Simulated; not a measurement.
# Zr3AlN4: a trial structure relaxed

Where does this trial cell of Zr3AlN4 go when cell and atoms are let free?

Computed with an electronic-structure code (DFT PBE, scalar-relativistic, plane waves, PAW, unless a step's input says otherwise).

### 1 The system as given

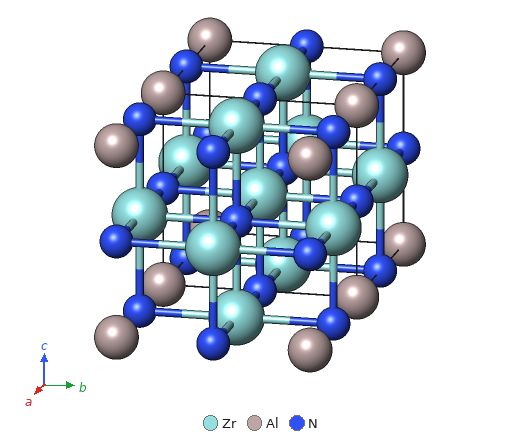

The starting structure, seen slightly off an axis (zirconium light teal, aluminium light grey, nitrogen blue). 2×1×1 cells are drawn. Atoms on the faces are drawn again on the opposite ones.

Coordinates:

```
CELL_PARAMETERS angstrom
4.75482 0.00000 0.00000
0.00000 4.75482 0.00000
0.00000 0.00000 4.75482
ATOMIC_POSITIONS crystal
Zr 0.50000 0.00000 0.50000
Zr 0.00000 0.50000 0.50000
Zr 0.50000 0.50000 0.00000
Al 0.00000 0.00000 0.00000
N 0.50000 0.50000 0.50000
N 0.00000 0.50000 0.00000
N 0.50000 0.00000 0.00000
N 0.00000 0.00000 0.50000
```

The start is an ordering of an alloy on its end members' structure types: elements ordered on the sites of the ZrN type, Zr/Al on Zr (Pm-3m, No. 221).

### 2 Probe: one point on a coarse mesh

The input, input.yaml:

```yaml
crystal:
  lattice:
    - [4.75482153, 0.0, 0.0]
    - [0.0, 4.75482153, 0.0]
    - [0.0, 0.0, 4.75482153]
  atoms:
    - { symbol: Zr, position: [0.5, 0.0, 0.5] }
    - { symbol: Zr, position: [0.0, 0.5, 0.5] }
    - { symbol: Zr, position: [0.5, 0.5, 0.0] }
    - { symbol: Al, position: [0.0, 0.0, 0.0] }
    - { symbol: "N", position: [0.5, 0.5, 0.5] }
    - { symbol: "N", position: [0.0, 0.5, 0.0] }
    - { symbol: "N", position: [0.5, 0.0, 0.0] }
    - { symbol: "N", position: [0.0, 0.0, 0.5] }
basis:
  ecutwfc: 420
kpoints:
  mp_grid: { grid: [4, 4, 4] }
hamiltonian:
  xc: pbe
scf:
  occupations: { method: gaussian, width: 0.1 }
  lower_state_search: "off"
output:
  forces: true
  stress: true
  eigenvalues: true
```

On the command line:

```bash
dft run input.yaml --threads 1 --pin off --max-ram 2560MiB --backend cpu --events-out ev --progress --plain --runs-dir out
```

Standard output (excerpt; [...] marks lines left out):

```text
Warning: RAYON_NUM_THREADS=1 ignored (pool sized by the plan → 1); use --threads N
[...]
Pseudopotentials: kind: paw
Pseudopotential: Zr, paw, valence charge 12, recommended cutoff 420 eV (normal), Zr.paw
Pseudopotential: Al, paw, valence charge 3, recommended cutoff 420 eV (normal), Al.paw
Pseudopotential: N, paw, valence charge 5, recommended cutoff 420 eV (normal), N.paw
Functional definition: PBE
[...]
Crystal: 8 atoms, lattice volume = 107.499 Å³
Basis set: ecut = 420 eV, 2103 PW (Γ), exchange–correlation on 64×64×64 points (8 copies of the dense FFT grid, shifted against one another)
Bands: 38, of which v1, the nominal top of the filled ones, is band 30 counted from 1 (29 counted from 0)
Symmetry: 48 space group operations
[...]
Entropy (-TS):   -0.014683 eV (-1.835 meV/atom)
Fermi energy:    13.598963 eV
[...]
--- Forces (eV/Å), atoms counted from 1 ---
  atom   1  Zr     0.00000000    -0.00000000     0.00000000
  atom   2  Zr     0.00000000     0.00000000    -0.00000000
  atom   3  Zr     0.00000000     0.00000000    -0.00000000
  atom   4  Al     0.00000000     0.00000000     0.00000000
  atom   5  N      0.00000000     0.00000000     0.00000000
  atom   6  N      0.00000000     0.00000000     0.00000000
  atom   7  N      0.00000000    -0.00000000     0.00000000
  atom   8  N      0.00000000    -0.00000000     0.00000000
[...]
--- Stress (GPa, compression-positive) ---
      -23.755835      -0.000000       0.000000
        0.000000     -23.755835       0.000000
        0.000000       0.000000     -23.755835
  P = ⅓ Tr σ = -23.7558 GPa (-237.558 kbar)
--- Band table (eV; the first three rows and the last of 10) ---
[...]
```

It took 2.9 s on 1 thread of Arm Neoverse V1, shared host; peak memory 0.35 GiB.

Read-out: pressure -23.8 GPa, largest force 0.00 eV/Å, gap on this mesh none (metal). A guess like this is first relaxed loosely on the coarse mesh.

(Part 1 of 3 ends here.)
